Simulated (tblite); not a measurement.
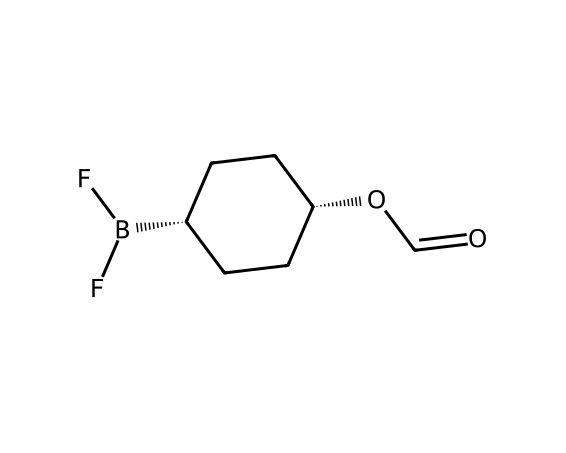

The picture comes from a calculation with tblite.

Skeletal drawing of a molecule.

Q: Write the SMILES.

A: O=CO[C@H]1CC[C@@H](B(F)F)CC1

Q: What is the molecular formula?

A: C7H11BF2O2.

Cost: the GFN2-xTB harmonic vibrations run behind this (23 atoms in its input) needed 0.93 s of wall time on one thread of Arm Neoverse V2, with a peak memory of 0.18 GiB. The host was shared with other jobs, which can slow a run.
